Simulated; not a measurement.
```sh
dft run in.yaml --threads 2 --pin off --events-out ev --progress --plain --max-ram 4352MiB
```

```yaml
crystal:
  periodic: [false, false, false]
  atoms:
    - {symbol: C, position_ang: [0.987167, 0.515840, 0.540479]}
    - {symbol: C, position_ang: [0.184678, -0.205001, -0.011175]}
    - {symbol: O, position_ang: [-0.583669, -1.025470, -0.587475]}
    - {symbol: S, position_ang: [-2.249747, -0.461720, -0.964865]}
    - {symbol: H, position_ang: [1.661561, 1.176350, 1.023026]}
basis:
  gaussian: {orbitals: "def2-TZVPPD.json"}
total_charge: -1
correlation: {method: ccsd_t}
```

What structure does this define?

It has 5 atoms: 2 carbon, 1 hydrogen, 1 oxygen and 1 sulfur (C2HOS(-)). SMILES: `C#CO[S-]`. Among its groups: alkyne. This geometry has Cs symmetry. All atoms lie on one plane. Coordination: 2 C linear; 1 O bent.

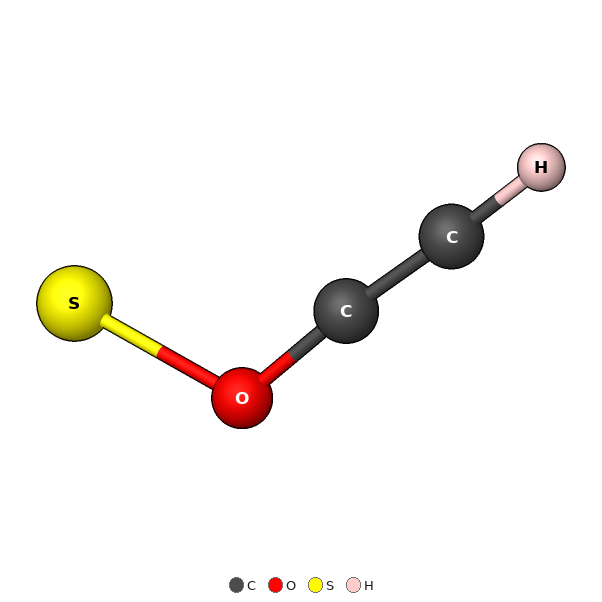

Time and hardware: the CCSD(T)/def2-TZVPPD run behind this (5 atoms in its input) needed 47 s (wall time) on 2 threads of Arm Neoverse V1. The host was shared, so the time is rough. The program was a development build.
